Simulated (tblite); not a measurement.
## Geometry relaxation, with input and output: C$_{2}$H$_{4}$F$_{2}$O

System: C$_{2}$H$_{4}$F$_{2}$O, SMILES OCC(F)F.
Method: GFN2-xTB geometry optimisation, gas phase (tblite 0.8.0).

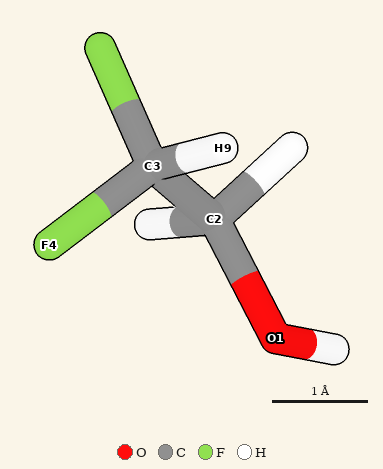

Fig. 1: The input geometry (stick view, seen at a tilt; atoms are numbered from 1 in the order of the input). Bond lengths as drawn: C–C 1.48 Å, C–F 1.42 to 1.43 Å, C–H 1.07 to 1.14 Å, C–O 1.43 Å and H–O 0.95 Å.

**Summary**

- outcome: converged
- total energy: −539.8875 eV
- hardware: 1 CPU thread, shared host
- peak memory: 0.18 GiB

**Input**
```
{"job": {"xc": "GFN2-xTB", "basis": "xTB", "kind": "relax"}, "charge": 0, "multiplicity": 1}
O      1.369900    -0.806200    -0.169300
C      0.431600     0.275100    -0.087200
C     -0.958300    -0.191100     0.076200
F     -1.379400    -0.866800    -1.096200
F     -1.731600     1.003200     0.176200
H      2.213400    -0.416000     0.021200
H      0.660700     0.845000     0.877600
H      0.527300     0.962300    -0.907900
H     -1.079200    -0.781600     1.008600
```

The first line tells a small driver script what to run in tblite; the rest is the geometry in Å.

Launch command:
```bash
OMP_NUM_THREADS=1 python <driver script> task.json out
```

**Output**
```
step      E/eV     max force
  0    -539.47940    2.774
  1    -539.70465    1.139
  2    -539.75938    0.866
  3    -539.78877    0.552
  4    -539.80692    0.301
  5    -539.81509    0.316
  6    -539.82533    0.360
  7    -539.83052    0.190
  8    -539.83443    0.164
  9    -539.83754    0.194
 10    -539.84146    0.275
 11    -539.84625    0.242
 12    -539.85190    0.234
 13    -539.85708    0.256
 14    -539.86100    0.202
 15    -539.86396    0.157
 16    -539.86644    0.146
 17    -539.86828    0.132
 18    -539.86951    0.097
 19    -539.87045    0.138
 20    -539.87153    0.150
 21    -539.87298    0.170
 22    -539.87510    0.134
 23    -539.87719    0.094
 24    -539.87795    0.085
 25    -539.87866    0.115
 26    -539.87916    0.058
 27    -539.87956    0.039
 28    -539.87974    0.042
 29    -539.87999    0.044
 30    -539.88029    0.052
 31    -539.88056    0.041
 32    -539.88076    0.051
 33    -539.88097    0.053
 34    -539.88127    0.051
 35    -539.88165    0.057
 36    -539.88199    0.044
 37    -539.88221    0.047
 38    -539.88243    0.047
 39    -539.88277    0.062
 40    -539.88328    0.073
 41    -539.88391    0.075
 42    -539.88450    0.068
 43    -539.88504    0.058
 44    -539.88566    0.077
 45    -539.88628    0.070
 46    -539.88668    0.057
 47    -539.88691    0.053
 48    -539.88709    0.039
 49    -539.88727    0.043
 50    -539.88740    0.031
 51    -539.88746    0.014
 52    -539.88747    0.013
 53    -539.88748    0.011
 54    -539.88748    0.005
 55    -539.88749    0.001
```

**Trajectory as extended XYZ (Å, eV, eV/Å), 12 frames, from step=0 to step=55**
```
9
Properties=species:S:1:pos:R:3:forces:R:3 step=0 energy=-539.47940
O     1.3699   -0.8062   -0.1693   -1.2260   0.4560  -0.0950
C     0.4316    0.2751   -0.0872    2.1140   0.1160   1.7930
C    -0.9583   -0.1911    0.0762   -1.6440   0.4070  -1.2620
F    -1.3794   -0.8668   -1.0962    0.1910   0.9260   2.0420
F    -1.7316    1.0032    0.1762    0.5830  -1.8440  -0.1220
H     2.2134   -0.4160    0.0212    0.6980   0.0010  -0.0120
H     0.6607    0.8450    0.8776   -0.2680  -0.2880  -0.9240
H     0.5273    0.9623   -0.9079    0.0120   0.2430  -0.6520
H    -1.0792   -0.7816    1.0086   -0.4590  -0.0150  -0.7680
9
Properties=species:S:1:pos:R:3:forces:R:3 step=5 energy=-539.81509
O     1.3531   -0.7852   -0.1580   -0.0010  -0.0020   0.0900
C     0.4791    0.3028   -0.0553    0.0850   0.0610   0.1130
C    -0.9539   -0.1708    0.0668   -0.3080  -0.0220  -0.0690
F    -1.3923   -0.8354   -1.0159    0.0590  -0.0730  -0.1480
F    -1.7449    0.9272    0.1691   -0.1230   0.0870   0.0940
H     2.2403   -0.4512    0.0054    0.1160  -0.1530  -0.0930
H     0.6617    0.8678    0.8664    0.0920   0.2190  -0.0340
H     0.5383    0.9642   -0.9267    0.0970   0.0730  -0.0770
H    -1.1270   -0.7954    0.9474   -0.0180  -0.1890   0.1250
9
Properties=species:S:1:pos:R:3:forces:R:3 step=10 energy=-539.84146
O     1.3425   -0.7802   -0.1211   -0.0640  -0.1240   0.1080
C     0.4775    0.3216   -0.0413    0.0380   0.0070  -0.0560
C    -0.9735   -0.1706    0.0701    0.2690   0.0390   0.0430
F    -1.3768   -0.8312   -1.0316    0.0390   0.0770  -0.0350
F    -1.7791    0.9140    0.1900   -0.0600  -0.0390   0.0240
H     2.2603   -0.4964   -0.0275   -0.1480   0.0550  -0.0610
H     0.6812    0.9274    0.8508   -0.0600   0.0370   0.0380
H     0.5618    0.9658   -0.9295   -0.0550  -0.0640  -0.0140
H    -1.1396   -0.8263    0.9392    0.0420   0.0140  -0.0480
9
Properties=species:S:1:pos:R:3:forces:R:3 step=15 energy=-539.86396
O     1.2995   -0.8009   -0.0225    0.0060   0.1450   0.0600
C     0.4822    0.3400   -0.0247   -0.0940   0.0420   0.0230
C    -0.9555   -0.1601    0.0759   -0.1250  -0.0020  -0.0120
F    -1.3197   -0.7840   -1.0643   -0.0300   0.0150   0.0160
F    -1.8166    0.8757    0.2306    0.0620   0.0590   0.0010
H     2.2195   -0.5304   -0.0966    0.0620  -0.0120  -0.0340
H     0.6819    1.0023    0.8301   -0.0160  -0.0790   0.0500
H     0.5751    0.9348   -0.9441    0.0550  -0.1150  -0.0650
H    -1.1121   -0.8536    0.9149    0.0820  -0.0530  -0.0380
9
Properties=species:S:1:pos:R:3:forces:R:3 step=20 energy=-539.87153
O     1.2955   -0.7861    0.0287    0.0160  -0.1140   0.0570
C     0.4733    0.3498   -0.0177    0.1370  -0.0610   0.0050
C    -0.9600   -0.1552    0.0750   -0.0050  -0.0100  -0.0330
F    -1.3177   -0.7636   -1.0752   -0.0830   0.0140  -0.0270
F    -1.8206    0.8758    0.2476    0.0050  -0.0060   0.0320
H     2.2118   -0.5399   -0.1290    0.0330   0.0610  -0.0210
H     0.6704    1.0165    0.8321   -0.0660   0.0730  -0.0060
H     0.5901    0.8996   -0.9583    0.0050   0.0580  -0.0330
H    -1.0884   -0.8729    0.8961   -0.0420  -0.0160   0.0260
9
Properties=species:S:1:pos:R:3:forces:R:3 step=25 energy=-539.87866
O     1.3193   -0.7762    0.1118   -0.1120   0.0000   0.0250
C     0.4805    0.3434   -0.0118   -0.0610   0.0170  -0.0450
C    -0.9611   -0.1587    0.0665    0.0580  -0.0190   0.0300
F    -1.3502   -0.7282   -1.0944    0.0310   0.0180  -0.0080
F    -1.8157    0.8696    0.2836    0.0480   0.0030   0.0320
H     2.2066   -0.5457   -0.1743    0.1020   0.0260  -0.0040
H     0.6331    1.0542    0.8144   -0.0060  -0.0090  -0.0310
H     0.6203    0.8637   -0.9674   -0.0030  -0.0140   0.0000
H    -1.0786   -0.8981    0.8708   -0.0560  -0.0220   0.0020
9
Properties=species:S:1:pos:R:3:forces:R:3 step=30 energy=-539.88029
O     1.3211   -0.7737    0.1155    0.0320   0.0030  -0.0130
C     0.4791    0.3415   -0.0159    0.0110  -0.0100   0.0230
C    -0.9578   -0.1626    0.0690   -0.0500   0.0000  -0.0140
F    -1.3495   -0.7214   -1.0968   -0.0080   0.0210   0.0000
F    -1.8033    0.8716    0.2963   -0.0070   0.0050   0.0030
H     2.2116   -0.5424   -0.1690   -0.0090   0.0040   0.0300
H     0.6263    1.0581    0.8051    0.0250   0.0120   0.0040
H     0.6186    0.8588   -0.9727   -0.0230  -0.0260  -0.0190
H    -1.0917   -0.9059    0.8679    0.0290  -0.0080  -0.0140
9
Properties=species:S:1:pos:R:3:forces:R:3 step=35 energy=-539.88165
O     1.3300   -0.7688    0.1340   -0.0480  -0.0230   0.0200
C     0.4789    0.3373   -0.0148   -0.0030   0.0090  -0.0400
C    -0.9609   -0.1637    0.0691    0.0530   0.0060   0.0130
F    -1.3588   -0.6959   -1.1066   -0.0240   0.0060  -0.0090
F    -1.7968    0.8726    0.3189   -0.0230  -0.0210   0.0160
H     2.2164   -0.5359   -0.1586    0.0260   0.0160   0.0190
H     0.6254    1.0723    0.7910    0.0090  -0.0160  -0.0260
H     0.6102    0.8300   -0.9856    0.0190   0.0260  -0.0020
H    -1.0901   -0.9238    0.8519   -0.0080  -0.0030   0.0090
9
Properties=species:S:1:pos:R:3:forces:R:3 step=40 energy=-539.88328
O     1.3302   -0.7742    0.1247    0.0240   0.0280  -0.0500
C     0.4793    0.3318   -0.0290   -0.0050   0.0050   0.0240
C    -0.9598   -0.1652    0.0703   -0.0670  -0.0060  -0.0290
F    -1.3760   -0.6776   -1.1094   -0.0030  -0.0060   0.0190
F    -1.7938    0.8684    0.3423    0.0220  -0.0010   0.0160
H     2.2292   -0.5193   -0.1123   -0.0470  -0.0270   0.0310
H     0.6377    1.0698    0.7695   -0.0190   0.0270   0.0200
H     0.6019    0.8243   -1.0018    0.0360  -0.0260  -0.0130
H    -1.0944   -0.9342    0.8448    0.0590   0.0060  -0.0180
9
Properties=species:S:1:pos:R:3:forces:R:3 step=45 energy=-539.88628
O     1.3282   -0.7716    0.1430   -0.0120   0.0040   0.0130
C     0.4768    0.3280   -0.0514    0.0050   0.0160  -0.0290
C    -0.9651   -0.1644    0.0633    0.0670  -0.0010   0.0190
F    -1.4247   -0.6197   -1.1223   -0.0090   0.0110  -0.0010
F    -1.7850    0.8536    0.4206    0.0120  -0.0120  -0.0130
H     2.2353   -0.4994   -0.0337   -0.0090  -0.0410   0.0160
H     0.6332    1.0949    0.7215   -0.0270   0.0010  -0.0320
H     0.6169    0.7733   -1.0449   -0.0240   0.0410   0.0160
H    -1.0614   -0.9708    0.8033   -0.0040  -0.0190   0.0110
9
Properties=species:S:1:pos:R:3:forces:R:3 step=50 energy=-539.88740
O     1.3222   -0.7688    0.1580   -0.0060   0.0040   0.0040
C     0.4774    0.3307   -0.0624   -0.0010   0.0010   0.0080
C    -0.9611   -0.1654    0.0628   -0.0260  -0.0030  -0.0160
F    -1.4388   -0.5920   -1.1272   -0.0020  -0.0090   0.0030
F    -1.7803    0.8407    0.4535    0.0140  -0.0020   0.0040
H     2.2348   -0.5074   -0.0026    0.0120  -0.0040   0.0000
H     0.6282    1.1139    0.6935    0.0060   0.0030   0.0140
H     0.6189    0.7628   -1.0614   -0.0130  -0.0060  -0.0040
H    -1.0471   -0.9905    0.7850    0.0150   0.0160  -0.0140
9
Properties=species:S:1:pos:R:3:forces:R:3 step=55 energy=-539.88749
O     1.3218   -0.7680    0.1604    0.0010   0.0000   0.0000
C     0.4772    0.3310   -0.0632    0.0000   0.0000   0.0000
C    -0.9615   -0.1652    0.0615    0.0000   0.0000   0.0000
F    -1.4417   -0.5898   -1.1280    0.0000  -0.0010  -0.0010
F    -1.7789    0.8399    0.4574    0.0000   0.0010   0.0000
H     2.2354   -0.5081    0.0011   -0.0010   0.0000   0.0000
H     0.6279    1.1154    0.6920    0.0010   0.0000   0.0010
H     0.6177    0.7603   -1.0635    0.0000   0.0010  -0.0010
H    -1.0436   -0.9916    0.7817    0.0000  -0.0010   0.0000
```

Run time: the GFN2-xTB geometry optimisation behind this (9 atoms in its input) took 0.08 s of wall time on one thread of AMD EPYC 9R45. The machine was shared with other jobs.
